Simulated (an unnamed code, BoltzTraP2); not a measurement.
# CsCuI2 (invented, alpha-NaFeO2 type): deformation potentials from strained cells

Aim: how do the band edges of CsCuI2 (invented, alpha-NaFeO2 type) move and split under small strains? The cell was relaxed beforehand at this level; its volume lies 15.2 % under that of the starting entry.

Method: DFT PBEsol, scalar-relativistic, plane waves, PAW, in the unnamed code.

## (1) The starting structure

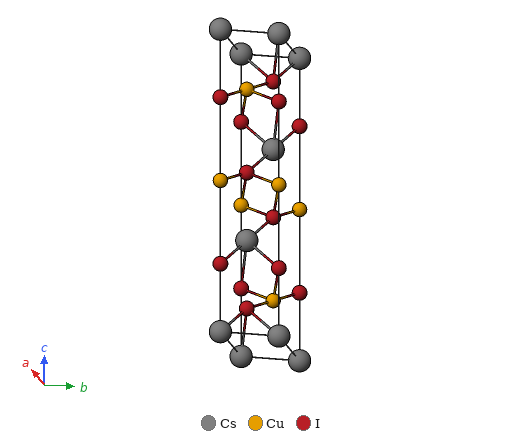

The starting structure, seen from a free direction (caesium grey, copper orange, iodine red). This picture shows the conventional cell, with its axes. Bonds to atoms that aren't drawn are left out. Some periodic images of atoms are drawn too.

## (2) Tighter thresholds

The runs that follow take small differences, which need a base closer to rest than an ordinary relaxation gives.

File input.yaml:

```yaml
crystal:
  lattice:
    - [2.1760694244, 1.2563542679, 8.2726368587]
    - [-2.1760694244, 1.2563542679, 8.2726368587]
    - [0.0, -2.5127085358, 8.2726368587]
  atoms:
    - { symbol: Cs, position: [1.0, 0.0, 0.0] }
    - { symbol: Cu, position: [0.5, 0.5, 0.5] }
    - { symbol: I, position: [0.2246214725, 0.2246214725, 0.2246214725] }
    - { symbol: I, position: [0.7753785275, 0.7753785275, 0.7753785275] }
kpoints:
  mp_grid: { grid: [9, 9, 9] }
hamiltonian:
  xc: pbesol
scf:
  occupations: { method: fixed }
output:
  forces: true
  stress: true
  eigenvalues: true
relax:
  adjacent_minimum: "off"
  f_tol: 0.001
  max_steps: 60
  cell: { stress_tol: 0.01 }
```

Command:

```sh
$ dft run input.yaml --threads 2 --pin off --max-ram 5120MiB --backend cpu --events-out ev --progress --plain --runs-dir out
```

Numbers of over 12 decimals in the logs are rounded to 6 here.

What it wrote:

```text
[...]
cell:  # Å, volume = 135.7001 Å³
    - [2.176069, 1.256354, 8.2726368587]
    - [-2.176069, 1.256354, 8.2726368587]
    - [0.0, -2.512709, 8.2726368587]
  atoms:
    - { symbol: Cs, position: [1.0, 0.0, 0.0] }
    - { symbol: Cu, position: [0.5, 0.5, 0.500000] }
    - { symbol: I, position: [0.2246214725, 0.2246214725, 0.224621] }
    - { symbol: I, position: [0.775379, 0.775379, 0.775379] }
[key lines of the parts left out:]
SCF converged after 8 iterations
Free energy (F): -27041.509207 eV
Fermi energy:    7.528489 eV
P = ⅓ Tr σ = 0.0019 GPa (0.019 kbar)
```

The job ended after 17 s (2 threads of Intel Xeon 6975P-C (Granite Rapids), shared host; peak memory 0.72 GiB).

Little changed from the start: no atom moved by 0.005 Å and no cell edge by 0.1 %.

This step gave:

- free energy: -27041.5092 eV
- pressure: 0.001874 GPa
- energy per atom: -6760.3773 eV
- volume per atom: 33.93 Å³
- VBM k: 0.4444, 0.4444, 0.4444
- CBM k: 0, 0, 0
- gap on the ground-state mesh: 1.338 eV
- direct gap on the ground-state mesh: 1.410 eV

## (3) Curvature at the band edges

Central differences along 13 directions give the curvature at each extremum. Two step lengths are used, which the caption names.

File input.yaml:

```yaml
crystal:
  lattice:
    - [2.1760694244, 1.2563542679, 8.2726368587]
    - [-2.1760694244, 1.2563542679, 8.2726368587]
    - [0.0, -2.5127085359, 8.2726368587]
  atoms:
    - { symbol: Cs, position: [1.0, 0.0, 0.0] }
    - { symbol: Cu, position: [0.5, 0.5, 0.5] }
    - { symbol: I, position: [0.2246214725, 0.2246214725, 0.2246214725] }
    - { symbol: I, position: [0.7753785275, 0.7753785275, 0.7753785275] }
kpoints:
  mp_grid: { grid: [9, 9, 9] }
hamiltonian:
  xc: pbesol
scf:
  occupations: { method: gaussian, width: 0.01 }
  n_extra_bands: 10
output:
  eigenvalues: true
  eigenstates:
    kpoints:
      - [0.0, 0.0, 0.0]
      - [0.002770658, -0.002770658, 0.0]
      - [0.00159964, 0.00159964, -0.00319928]
      - [0.010533048, 0.010533048, 0.010533048]
      - [0.003090267, -0.000828035, -0.002262232]
      - [0.000828035, -0.003090267, 0.002262232]
      - [0.009407141, 0.005488839, 0.00744799]
      - [-0.005488839, -0.009407141, -0.00744799]
      [... 204 more points cut here ...]
checkpoint:
  read: start.run
  write: ck
  compress: false
  write_wavefunctions: false
  write_every: 100000
```

What it wrote:

```text
Warning: checkpoint.read: basis.xc_grid differs: saved 2, current 1 (points along each axis for each point of the dense box; where the key is left out runs that use forces, runs that use the stress, dielectric runs by a finite field, finite-displacement phonons, runs of phonons.displacement_patterns under a GGA or a meta-GGA, phonons by method: dfpt, dielectric runs by the response, runs on support functions, runs on [...]
[...]
--- Band table (eV; the first three rows and the last of 85) ---
  k-point 0: bands = [... 27 lower, 6.3978, 6.5430, 7.4566, 7.4566, 8.8666, 10.4148, 10.8518, 11.9082, ... 6 higher]
  k-point 1: bands = [... 27 lower, 6.5003, 6.6202, 7.3139, 7.4449, 9.3011, 10.6617, 11.1011, 11.7847, ... 6 higher]
  k-point 2: bands = [... 27 lower, 6.5553, 6.6453, 7.0878, 7.4452, 9.9362, 10.5850, 10.9548, 12.1094, ... 6 higher]
  k-point 84: bands = [... 27 lower, 6.4924, 6.6610, 7.2979, 7.4694, 9.9034, 10.2135, 11.2059, 11.6134, ... 6 higher]
[key lines of the parts left out:]
SCF converged after 3 iterations
Free energy (F): -27041.509209 eV
Fermi energy:    8.197585 eV
```

Wall time 17 s (2 threads); peak memory 0.85 GiB.

This step gave:

```
gap                             : 1.336 eV
least direct gap at the extrema : 1.41 eV
```

Principal masses from central differences at 0.008 and 0.03 1/Å; none where several bands meet, where no mass tensor could be fitted or where the gap at the point is too small for a parabola. Band extrema:

```csv
band,point,k1,k2,k3,valleys in the zone,degeneracy,E - E_VBM (eV),direct gap there (eV),m1 (m_e),m2 (m_e),m3 (m_e),DOS mass of one valley (m_e),conductivity mass (m_e),non-parabolicity (1/eV)
conduction,Γ,0,0,0,1,1,1.336,1.41,0.25,0.25,0.251,0.25,0.25,-
conduction,F,0,-0.5,-0.5,3,1,1.8,1.943,0.343,0.378,0.68,0.445,0.427,-
valence,T,-0.5,-0.5,-0.5,1,2,0,2.174,-,-,-,-,-,-
valence,L,0,0,-0.5,3,1,-0.0276,2.341,0.461,1.74,10.4,2.03,1.06,-
```

The refined gap is 1.336 eV, within a few meV of the value on the ground-state mesh. Spin–orbit coupling is left out, and with these heavy atoms it can move the edges and change the masses.

## (4) Strained cell: uniform, +0.5 %

Uniform scaling of the cell gives the volume potentials and the stiffness against it.

The cell differs from the one that the last finished run ended in (a 8.646 → 8.689 Å, b 8.646 → 8.689 Å, c 8.646 → 8.689 Å).

File input.yaml:

```yaml
crystal:
  lattice:
    - [2.1869497715, 1.2626360393, 8.314000043]
    - [-2.1869497715, 1.2626360393, 8.314000043]
    - [0.0, -2.5252720785, 8.314000043]
  atoms:
    - { symbol: Cs, position: [1.0, 0.0, 0.0] }
    - { symbol: Cu, position: [0.5, 0.5, 0.5] }
    - { symbol: I, position: [0.2246214725, 0.2246214725, 0.2246214725] }
    - { symbol: I, position: [0.7753785275, 0.7753785275, 0.7753785275] }
kpoints:
  mp_grid: { grid: [6, 6, 6] }
hamiltonian:
  xc: pbesol
scf:
  occupations: { method: gaussian, width: 0.01 }
  n_extra_bands: 8
output:
  forces: true
  stress: true
  eigenvalues: true
  eigenstates:
    kpoints:
      - [0.0, 0.0, 0.0]
      - [0.0, 0.5, 0.5]
      - [0.5, 0.0, 0.5]
      - [0.5, 0.5, 0.0]
      - [0.5, 0.5, 0.5]
  write_potential: true
  volumetric_format: npy
relax:
  adjacent_minimum: "off"
  f_tol: 0.002
  max_steps: 30
```

What it wrote:

```text
[...]
--- Relaxed structure (3 steps of the walk, 3 accepted, 0 SCFs on fresh bases) ---
  F+E_penalty+E_count = -27041.50601480 eV   max|allowed force component| = 2.568e-5 eV/Å
  atoms:
    - { symbol: Cs, position: [1.000000, 0.0, -5.551115123125783e-17] }
    - { symbol: Cu, position: [0.500000, 0.500000, 0.500000] }
    - { symbol: I, position: [0.224480, 0.224480, 0.224480] }
    - { symbol: I, position: [0.775520, 0.775520, 0.775520] }
[key lines of the parts left out:]
SCF converged after 6 iterations
Free energy (F): -27041.506015 eV
Fermi energy:    8.001471 eV
P = ⅓ Tr σ = -0.3698 GPa (-3.698 kbar)
```

The job ended after 11 s (2 threads; peak memory 0.57 GiB).

Hardly anything moved in the relaxation; the energy changed by under 0.2 meV an atom.

From the run's Fermi level; bands 1 to 31 are filled. Levels at the listed points:

```csv
k1,k2,k3,band 29 (eV),band 30 (eV),band 31 (eV),band 32 (eV),band 33 (eV),band 34 (eV)
0,0,0,-1.61,-0.7208,-0.7208,0.6511,2.214,2.678
0,0.5,0.5,-1.668,-1.025,-0.7864,1.153,1.581,3.45
0.5,0,0.5,-1.668,-1.025,-0.7864,1.153,1.581,3.45
0.5,0.5,0,-1.668,-1.025,-0.7864,1.153,1.581,3.45
0.5,0.5,0.5,-1.598,-0.6512,-0.6512,1.524,1.945,2.651
```

The pressure is -0.37 GPa.

## (5) Strained cell: uniform, -0.5 %

The same strain reversed: the difference of the two runs gives the linear term.

The cell differs from the one that the last finished run ended in (a 8.689 → 8.603 Å, b 8.689 → 8.603 Å, c 8.689 → 8.603 Å).

Edit input.yaml of step 4 so:

```diff
@@ -2,5 +2,5 @@
   lattice:
-    - [2.1869497715, 1.2626360393, 8.314000043]
-    - [-2.1869497715, 1.2626360393, 8.314000043]
-    - [0.0, -2.5252720785, 8.314000043]
+    - [2.1651890772, 1.2500724966, 8.2312736744]
+    - [-2.1651890772, 1.2500724966, 8.2312736744]
+    - [0.0, -2.5001449932, 8.2312736744]
   atoms:
```

What it wrote:

```text
[...]
Crystal: 4 atoms, lattice volume = 133.675 Å³
Basis set: ecut = 420 eV, 2613 PW (Γ), FFT grids on a1−a2, a2, −a2+a3, exchange–correlation on 60×120×60 points (8 copies of the dense FFT grid, shifted against one another)
Bands: 39, of which v1, the nominal top of the filled ones, is band 31 counted from 1 (30 counted from 0)
Symmetry: 12 space group operations
[...]
--- Relaxed structure (3 steps of the walk, 3 accepted, 0 SCFs on fresh bases) ---
  F+E_penalty+E_count = -27041.50574998 eV   max|allowed force component| = 1.961e-5 eV/Å
  atoms:
    - { symbol: Cs, position: [1.0, 0.0, -5.551115123125783e-17] }
    - { symbol: Cu, position: [0.500000, 0.500000, 0.500000] }
    - { symbol: I, position: [0.224768, 0.224768, 0.224768] }
    - { symbol: I, position: [0.775232, 0.775232, 0.775232] }
[key lines of the parts left out:]
SCF converged after 6 iterations
Free energy (F): -27041.505750 eV
Fermi energy:    8.400420 eV
P = ⅓ Tr σ = 0.4152 GPa (4.152 kbar)
```

The job ended after 10 s (2 threads; peak memory 0.57 GiB).

No atom moved by 0.005 Å in the relaxation.

From the run's Fermi level; bands 1 to 31 are filled. Levels at the listed points:

```csv
k1,k2,k3,band 29 (eV),band 30 (eV),band 31 (eV),band 32 (eV),band 33 (eV),band 34 (eV)
0,0,0,-1.703,-0.7633,-0.7633,0.6844,2.218,2.628
0,0.5,0.5,-1.764,-1.079,-0.8351,1.11,1.509,3.455
0.5,0,0.5,-1.764,-1.079,-0.8351,1.11,1.509,3.455
0.5,0.5,0,-1.764,-1.079,-0.8351,1.11,1.509,3.455
0.5,0.5,0.5,-1.688,-0.6845,-0.6845,1.486,2.038,2.659
```

The pressure is 0.42 GPa.

## (6) Strained cell: along x, +0.5 %

A stretch along x gives the potentials and stresses for that axis.

The cell differs from the one that the last finished run ended in (a 8.603 → 8.649 Å, b 8.603 → 8.649 Å, c 8.603 → 8.646 Å).

Edit input.yaml of step 5 so:

```diff
@@ -2,5 +2,5 @@
   lattice:
-    - [2.1651890772, 1.2500724966, 8.2312736744]
-    - [-2.1651890772, 1.2500724966, 8.2312736744]
-    - [0.0, -2.5001449932, 8.2312736744]
+    - [2.1869497715, 1.2563542679, 8.2726368587]
+    - [-2.1869497715, 1.2563542679, 8.2726368587]
+    - [0.0, -2.5127085359, 8.2726368587]
   atoms:
```

What it wrote:

```text
[...]
Crystal: 4 atoms, lattice volume = 136.379 Å³
Basis set: ecut = 420 eV, 2693 PW (Γ), FFT grids on a1−a2, a2, −a2+a3, exchange–correlation on 60×120×60 points (8 copies of the dense FFT grid, shifted against one another)
Bands: 39, of which v1, the nominal top of the filled ones, is band 31 counted from 1 (30 counted from 0)
Symmetry: 4 space group operations
[...]
--- Relaxed structure (4 steps of the walk, 4 accepted, 0 SCFs on fresh bases) ---
  F+E_penalty+E_count = -27041.50828447 eV   max|allowed force component| = 4.574e-4 eV/Å
  atoms:
    - { symbol: Cs, position: [1.0, 5.551115123125783e-17, -5.551115123125783e-17] }
    - { symbol: Cu, position: [0.500000, 0.500000, 0.5] }
    - { symbol: I, position: [0.226328, 0.226328, 0.221083] }
    - { symbol: I, position: [0.773672, 0.773672, 0.778917] }
[key lines of the parts left out:]
SCF converged after 2 iterations
Free energy (F): -27041.508284 eV
Fermi energy:    8.137580 eV
P = ⅓ Tr σ = -0.1077 GPa (-1.077 kbar)
```

Run time: 24 s. Hardware: 2 threads; peak memory 0.67 GiB.

Step by step:

```csv
step,energy less that of the first step (eV),largest force component (eV/Å)
1,0.0000,0.0142
2,-0.0001,0.0103
3,-0.0002,0.0005
4,-0.0002,0.0005
```

Forces are held to the 4 operations that the run works with; a distortion that breaks them can't arise in this run.

The atoms that moved most (Å):

```csv
atom,dx,dy,dz,length
I4,0.000,-0.013,0.001,0.013
I3,0.000,0.013,-0.001,0.013
```

Final coordinates:

```cif
data_structure
_symmetry_space_group_name_H-M 'P 1'
_symmetry_Int_Tables_number 1
_cell_length_a 8.6486
_cell_length_b 8.6486
_cell_length_c 8.6458
_cell_angle_alpha 29.188
_cell_angle_beta 29.188
_cell_angle_gamma 29.295
_cell_volume 136.38
loop_
_atom_site_label
_atom_site_type_symbol
_atom_site_fract_x
_atom_site_fract_y
_atom_site_fract_z
_atom_site_occupancy
Cs1 Cs 0.00000 0.00000 0.00000 1
Cu2 Cu 0.50000 0.50000 0.50000 1
I3 I 0.22633 0.22633 0.22108 1
I4 I 0.77367 0.77367 0.77892 1
```

From the run's Fermi level; bands 1 to 31 are filled. Levels at the listed points:

```csv
k1,k2,k3,band 29 (eV),band 30 (eV),band 31 (eV),band 32 (eV),band 33 (eV),band 34 (eV)
0,0,0,-1.649,-0.7596,-0.7334,0.6606,2.212,2.648
0,0.5,0.5,-1.708,-1.057,-0.8051,1.143,1.554,3.443
0.5,0,0.5,-1.708,-1.057,-0.8051,1.143,1.554,3.443
0.5,0.5,0,-1.713,-1.045,-0.8275,1.132,1.549,3.446
0.5,0.5,0.5,-1.637,-0.6862,-0.6606,1.515,1.961,2.644
```

## (7) Strained cell: along x, -0.5 %

The same strain reversed: the difference of the two runs gives the linear term.

The cell differs from the one that the last finished run ended in (γ 29.3 → 29.0°; other edges change by under 0.2 %).

Edit input.yaml of step 6 so:

```diff
@@ -2,4 +2,4 @@
   lattice:
-    - [2.1869497715, 1.2563542679, 8.2726368587]
-    - [-2.1869497715, 1.2563542679, 8.2726368587]
+    - [2.1651890772, 1.2563542679, 8.2726368587]
+    - [-2.1651890772, 1.2563542679, 8.2726368587]
     - [0.0, -2.5127085359, 8.2726368587]
```

What it wrote:

```text
[...]
Crystal: 4 atoms, lattice volume = 135.022 Å³
Basis set: ecut = 420 eV, 2653 PW (Γ), FFT grids on a1−a2, a2, −a2+a3, exchange–correlation on 60×120×60 points (8 copies of the dense FFT grid, shifted against one another)
Bands: 39, of which v1, the nominal top of the filled ones, is band 31 counted from 1 (30 counted from 0)
Symmetry: 4 space group operations
[...]
--- Relaxed structure (4 steps of the walk, 4 accepted, 0 SCFs on fresh bases) ---
  F+E_penalty+E_count = -27041.50816963 eV   max|allowed force component| = 1.891e-3 eV/Å
  atoms:
    - { symbol: Cs, position: [1.0, 5.551115123125783e-17, -5.551115123125783e-17] }
    - { symbol: Cu, position: [0.500000, 0.500000, 0.5] }
    - { symbol: I, position: [0.223198, 0.223198, 0.227660] }
    - { symbol: I, position: [0.776802, 0.776802, 0.772340] }
[key lines of the parts left out:]
SCF converged after 2 iterations
Free energy (F): -27041.508170 eV
Fermi energy:    8.273051 eV
P = ⅓ Tr σ = 0.1271 GPa (1.271 kbar)
```

Wall time 25 s (2 threads); peak memory 0.66 GiB.

The steps of the relaxation:

```csv
step,energy less that of the first step (eV),largest force component (eV/Å)
1,0.0000,0.0139
2,-0.0001,0.0098
3,-0.0002,0.0019
4,-0.0002,0.0019
```

The run keeps the 4 symmetry operations that it works with, so distortions that break them were not tested.

The atoms that moved most (Å):

```csv
atom,dx,dy,dz,length
I3,0.000,-0.011,0.002,0.011
I4,0.000,0.011,-0.002,0.011
```

Final coordinates:

```cif
data_structure
_symmetry_space_group_name_H-M 'P 1'
_symmetry_Int_Tables_number 1
_cell_length_a 8.6431
_cell_length_b 8.6431
_cell_length_c 8.6458
_cell_angle_alpha 29.123
_cell_angle_beta 29.123
_cell_angle_gamma 29.016
_cell_volume 135.02
loop_
_atom_site_label
_atom_site_type_symbol
_atom_site_fract_x
_atom_site_fract_y
_atom_site_fract_z
_atom_site_occupancy
Cs1 Cs 0.00000 0.00000 0.00000 1
Cu2 Cu 0.50000 0.50000 0.50000 1
I3 I 0.22320 0.22320 0.22766 1
I4 I 0.77680 0.77680 0.77234 1
```

From the run's Fermi level; bands 1 to 31 are filled. Levels at the listed points:

```csv
k1,k2,k3,band 29 (eV),band 30 (eV),band 31 (eV),band 32 (eV),band 33 (eV),band 34 (eV)
0,0,0,-1.675,-0.7624,-0.7377,0.6629,2.209,2.646
0,0.5,0.5,-1.734,-1.06,-0.8279,1.108,1.525,3.447
0.5,0,0.5,-1.734,-1.06,-0.8279,1.108,1.525,3.447
0.5,0.5,0,-1.731,-1.071,-0.8071,1.12,1.531,3.449
0.5,0.5,0.5,-1.661,-0.6869,-0.6629,1.485,2.01,2.651
```

From the first step to the last the energy fell by 0.000 eV, and the largest move was 0.011 Å (I3 and 1 other atom alike).

## (8) Strained cell: along z, +0.5 %

A stretch along z gives the potentials and stresses for that axis.

The cell differs from the one that the last finished run ended in (a 8.643 → 8.685 Å, b 8.643 → 8.685 Å, c 8.646 → 8.685 Å).

Edit input.yaml of step 7 so:

```diff
@@ -2,5 +2,5 @@
   lattice:
-    - [2.1651890772, 1.2563542679, 8.2726368587]
-    - [-2.1651890772, 1.2563542679, 8.2726368587]
-    - [0.0, -2.5127085359, 8.2726368587]
+    - [2.1760694244, 1.2563542679, 8.314000043]
+    - [-2.1760694244, 1.2563542679, 8.314000043]
+    - [0.0, -2.5127085359, 8.314000043]
   atoms:
```

What it wrote:

```text
[...]
Crystal: 4 atoms, lattice volume = 136.379 Å³
Basis set: ecut = 420 eV, 2679 PW (Γ), FFT grids on a1−a2, a2, −a2+a3, exchange–correlation on 60×120×60 points (8 copies of the dense FFT grid, shifted against one another)
Bands: 39, of which v1, the nominal top of the filled ones, is band 31 counted from 1 (30 counted from 0)
Symmetry: 12 space group operations
[...]
--- Relaxed structure (3 steps of the walk, 3 accepted, 0 SCFs on fresh bases) ---
  F+E_penalty+E_count = -27041.50781979 eV   max|allowed force component| = 2.222e-5 eV/Å
  atoms:
    - { symbol: Cs, position: [1.0, 5.551115123125783e-17, 0.0] }
    - { symbol: Cu, position: [0.5, 0.5, 0.5] }
    - { symbol: I, position: [0.224571, 0.224571, 0.224571] }
    - { symbol: I, position: [0.775429, 0.775429, 0.775429] }
[key lines of the parts left out:]
SCF converged after 5 iterations
Free energy (F): -27041.507820 eV
Fermi energy:    8.135822 eV
P = ⅓ Tr σ = -0.1467 GPa (-1.467 kbar)
```

The job ended after 8.7 s (2 threads; peak memory 0.58 GiB; 17 s of CPU time).

From the run's Fermi level; bands 1 to 31 are filled. Levels at the listed points:

```csv
k1,k2,k3,band 29 (eV),band 30 (eV),band 31 (eV),band 32 (eV),band 33 (eV),band 34 (eV)
0,0,0,-1.635,-0.7243,-0.7243,0.6526,2.211,2.676
0,0.5,0.5,-1.692,-1.036,-0.7945,1.126,1.555,3.454
0.5,0,0.5,-1.692,-1.036,-0.7945,1.126,1.555,3.454
0.5,0.5,0,-1.692,-1.036,-0.7945,1.126,1.555,3.454
0.5,0.5,0.5,-1.622,-0.6527,-0.6527,1.493,1.994,2.657
```

(Continued in part 2 of 2.)

[Launcher and loader lines and one remark on files are left out of these logs.]

[Logs are printed without paths, hosts, clocks, repeated set-up lines and the standing remarks that a program may print on its own settings, such as how far it seeks lower states.]

[Hosts, paths, dates, database ids (printed as entryN), source tags and the programs' standing remarks are cut or masked in the printed files.]
